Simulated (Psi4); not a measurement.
## SiNH$_{2}$Cl: single-point calculation

The run: single-point calculation of SiNH$_{2}$Cl. Method and program: PBE/cc-pVDZ, RKS (Psi4 1.11).

The geometry comes from this level: PBE0-D4/def2-TZVP.

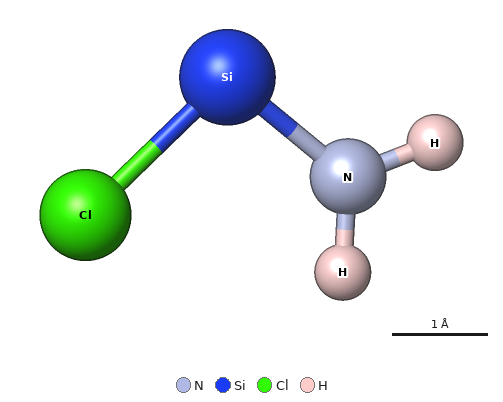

*The structure as given in the input (ball-and-stick view, seen at a tilt).*

Bond lengths as drawn: Cl–Si 2.10 Å, H–N 1.01 Å and N–Si 1.70 Å.

The input (calc.py)
```python
import psi4

psi4.set_memory(1600000000)
psi4.set_num_threads(1)
psi4.core.set_output_file('run.log', False)

geom = psi4.geometry("""
0 1
N     -0.148200     0.583400    -0.233900
Si    -0.116200    -0.341800     1.192600
Cl     0.649000    -2.124500     0.377300
H     -0.473300     1.538600    -0.227400
H      0.138600     0.270600    -1.150000
symmetry c1
""")

psi4.set_options({
    'basis': 'cc-pVDZ',
    'puream': True,
    'scf_type': 'pk',
    'dft_radial_points': 15,
    'dft_spherical_points': 26,
})

e = psi4.energy('pbe', molecule=geom)
print(f'pbe energy: {e:.10f} Eh')
```

Run on 1 thread of Intel Xeon (Granite Rapids), 16 GiB of memory available, shared host.

Launched with:
```bash
python calc.py
```

The program's output
```
=> Loading Basis Set <=

    Name: CC-PVDZ
    Role: ORBITAL
    Keyword: BASIS

         ---------------------------------------------------------
                                   SCF
                              RKS Reference
                        1 Threads,   1525 MiB Core
         ---------------------------------------------------------

  ==> Geometry <==

    Molecular point group: c1
    Full point group: C1

    Geometry (in Angstrom), charge = 0, multiplicity = 1:

       Center              X                  Y                   Z               Mass
    ------------   -----------------  -----------------  -----------------  -----------------
         N           -0.363882885511     1.518770799749    -0.764461603631    14.003074004430
         SI          -0.331882885511     0.593570799749     0.662038396369    27.976926534650
         CL           0.433317114489    -1.189129200251    -0.153261603631    34.968852682000
         H           -0.688982885511     2.473970799749    -0.757961603631     1.007825032230
         H           -0.077082885511     1.205970799749    -1.680561603631     1.007825032230

  Running in c1 symmetry.

  Rotational constants: A =      0.66028  B =      0.15272  C =      0.12403 [cm^-1]
  Rotational constants: A =  19794.80947  B =   4578.29043  C =   3718.29546 [MHz]
  Nuclear repulsion =  131.390318799166209

  Charge       = 0
  Multiplicity = 1
  Electrons    = 40
  Nalpha       = 20
  Nbeta        = 20

  ==> Algorithm <==

  SCF Algorithm Type is PK.
  DIIS enabled.
  MOM disabled.
  Fractional occupation disabled.
  Guess Type is SAD.
  Energy threshold   = 1.00e-06
  Density threshold  = 1.00e-06
  Integral threshold = 1.00e-12

  ==> Primary Basis <==

  Basis Set: CC-PVDZ
    Blend: CC-PVDZ
    Number of shells: 28
    Number of basis functions: 60
    Number of Cartesian functions: 63
    Spherical Harmonics?: true
    Max angular momentum: 2

  ==> DFT Potential <==

   => LibXC <=

    Version 7.1.2

   => Composite Functional: PBE <=

    PBE GGA Exchange-Correlation Functional

    Deriv               =              1
    GGA                 =           TRUE
    Meta                =          FALSE

    Exchange Hybrid     =          FALSE
    MP2 Hybrid          =          FALSE

   => Exchange Functionals <=

    1.0000     XC_GGA_X_PBE

   => Correlation Functionals <=

    1.0000     XC_GGA_C_PBE

   => LibXC Density Thresholds  <==

    XC_GGA_C_PBE:  1.00E-12
    XC_GGA_X_PBE:  1.00E-15

   => Molecular Quadrature <=

    Radial Scheme          =       TREUTLER
    Pruning Scheme         =           NONE
    Nuclear Scheme         =       TREUTLER

    Blocking Scheme        =         OCTREE
    BS radius alpha        =              1
    Pruning alpha          =              1
    Radial Points          =             15
    Spherical Points       =             26
    Total Points           =           1893
    Total Blocks           =             28
    Max Points             =            153
    Max Functions          =             60
    Weights Tolerance      =       1.00E-15

  ==> Integral Setup <==

  Using in-core PK algorithm.
   Calculation information:
      Number of atoms:                   5
      Number of AO shells:              28
      Number of primitives:            132
      Number of atomic orbitals:        63
      Number of basis functions:        60

      Integral cutoff                 1.00e-12
      Number of threads:                 1

  Performing in-core PK
  Using 3350730 doubles for integral storage.
  We computed 81928 shell quartets total.
  Whereas there are 82621 unique shell quartets.

  ==> DiskJK: Disk-Based J/K Matrices <==

    J tasked:                  Yes
    K tasked:                   No
    wK tasked:                  No
    Memory [MiB]:             1140
    Schwarz Cutoff:          1E-12

  Cached 100.0% of DFT collocation blocks in 0.003 [GiB].

  Minimum eigenvalue in the overlap matrix is 1.7972857354E-02.
  Reciprocal condition number of the overlap matrix is 4.0786656569E-03.
    Using symmetric orthogonalization.

  ==> Pre-Iterations <==

  SCF Guess: Superposition of Atomic Densities via on-the-fly atomic UHF (no occupation information).

   -------------------------
    Irrep   Nso     Nmo
   -------------------------
     A         60      60
   -------------------------
    Total      60      60
   -------------------------

  ==> Iterations <==

                        Total Energy        Delta E     RMS |[F,P]|

   @RKS iter SAD:  -804.94344271784166   -8.04943e+02   0.00000e+00
   @RKS iter   1:  -804.95119861007799   -7.75589e-03   1.40369e-02 ADIIS/DIIS
   @RKS iter   2:  -803.37793064013965    1.57327e+00   2.71264e-02 ADIIS/DIIS
   @RKS iter   3:  -805.22989280277466   -1.85196e+00   3.63939e-03 ADIIS/DIIS
   @RKS iter   4:  -805.26223033540759   -3.23375e-02   1.88954e-03 ADIIS/DIIS
   @RKS iter   5:  -805.27060218728116   -8.37185e-03   5.00037e-04 ADIIS/DIIS
   @RKS iter   6:  -805.27121602674117   -6.13839e-04   1.72433e-04 ADIIS/DIIS
   @RKS iter   7:  -805.27128742864670   -7.14019e-05   3.27899e-05 DIIS
   @RKS iter   8:  -805.27128973338301   -2.30474e-06   6.05522e-06 DIIS
   @RKS iter   9:  -805.27128982074896   -8.73659e-08   6.70642e-07 DIIS
  Energy and wave function converged.

  ==> Post-Iterations <==

   Electrons on quadrature grid:
      Ntotal   =   40.0511217715 ; deviation = 5.112e-02

    Orbital Energies [Eh]
    ---------------------

    Doubly Occupied:

       1A   -100.629772     2A    -65.448683     3A    -14.017296
       4A     -9.161934     5A     -6.987895     6A     -6.983821
       7A     -6.980964     8A     -5.073043     9A     -3.490141
      10A     -3.488865    11A     -3.484484    12A     -0.801816
      13A     -0.731547    14A     -0.477516    15A     -0.469668
      16A     -0.355793    17A     -0.296235    18A     -0.282886
      19A     -0.252788    20A     -0.216925

    Virtual:

      21A     -0.078083    22A     -0.007973    23A      0.026127
      24A      0.080020    25A      0.090719    26A      0.217745
      27A      0.271058    28A      0.275726    29A      0.302443
      30A      0.315581    31A      0.342541    32A      0.378943
      33A      0.386452    34A      0.485267    35A      0.534946
      36A      0.550077    37A      0.596240    38A      0.629727
      39A      0.649974    40A      0.675775    41A      0.696103
      42A      0.719032    43A      0.744970    44A      0.783952
      45A      0.812249    46A      0.874159    47A      0.990261
      48A      1.048130    49A      1.159832    50A      1.235726
      51A      1.417514    52A      1.558564    53A      1.669632
      54A      1.911132    55A      1.991725    56A      2.037348
      57A      2.146999    58A      2.324868    59A      2.689608
      60A      2.784950

    Final Occupation by Irrep:
              A
    DOCC [    20 ]
    NA   [    20 ]
    NB   [    20 ]

  @RKS Final Energy:  -805.27128982074896

   => Energetics <=

    Nuclear Repulsion Energy =            131.3903187991662094
    One-Electron Energy =               -1374.0904317029242065
    Two-Electron Energy =                 493.8333531659724827
    DFT Exchange-Correlation Energy =     -56.4045300829635039
    Empirical Dispersion Energy =           0.0000000000000000
    VV10 Nonlocal Energy =                  0.0000000000000000
    Total Energy =                       -805.2712898207489616

Computation Completed

Properties will be evaluated at   0.000000,   0.000000,   0.000000 [a0]

Properties computed using the SCF density matrix

 Multipole Moments:

 ------------------------------------------------------------------------------------
     Multipole            Electronic (a.u.)      Nuclear  (a.u.)        Total (a.u.)
 ------------------------------------------------------------------------------------

 L = 1.  Multiply by 2.5417464519 to convert [e a0] to [Debye]
 Dipole X            :          0.9123769           -1.1210147           -0.2086378
 Dipole Y            :         -3.5695500            4.5469305            0.9773805
 Dipole Z            :          1.5074587           -2.1290867           -0.6216280
 Magnitude           :                                                    1.1769553

 ------------------------------------------------------------------------------------

	total time  =          3 seconds =       0.05 minutes
```

Standard output
```
pbe energy: -805.2712898207 Eh
```

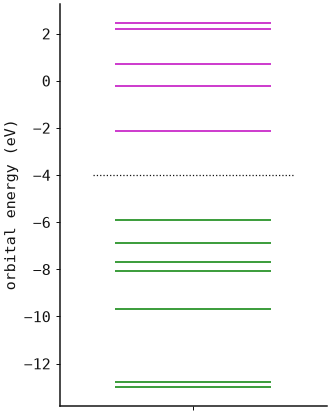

*Orbital energies near the frontier; the dotted line parts filled from empty levels, and levels within 0.02 eV of each other stand side by side.*

Highest filled −5.90 eV, lowest empty −2.12 eV, 3.78 eV apart.

Key numbers

| quantity | value |
| --- | --- |
| outcome | converged |
| total energy | −805.271290 hartree |
| basis functions | 60 |
| HOMO | −5.90 eV |
| LUMO | −2.12 eV |
| dipole moment | 2.99 D |
| wall time | 3.6 s |
| peak memory | 0.3 GiB |

These settings are looser than, or depart from, a standard set-up, so the numbers are not reference values for this system.
